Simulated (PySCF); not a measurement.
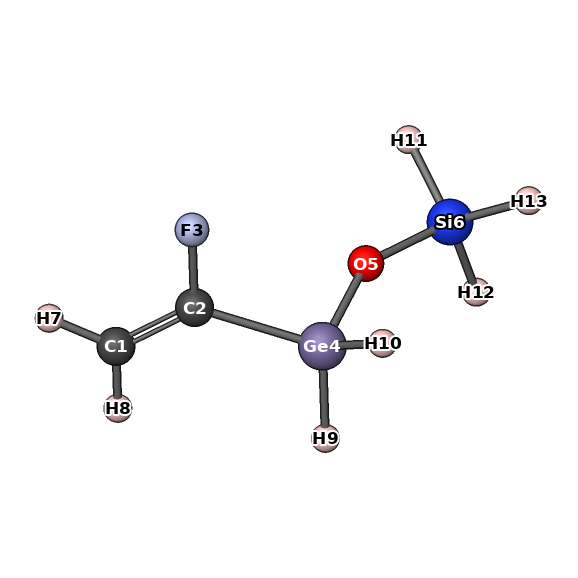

The questions are on isotropic NMR shieldings of the H atoms. Geometry: an image of a reaction path computed with GFN2-xTB, not a minimum. Level of theory: GIAO PBE0/pcSseg-1 NMR shielding, non-relativistic, gas phase (PySCF 2.14.0).

List the isotropic NMR shieldings of the H atoms.

```tsv
atom	σ (ppm)
H7	25.99
H8	26.60
H9	26.48
H10	26.37
H11	26.45
H12	26.55
H13	26.54
```

Run time: the PBE0/pcSseg-1 NMR shielding run behind this (13 atoms in its input) took 33 s of wall time on one thread (processor not recorded).
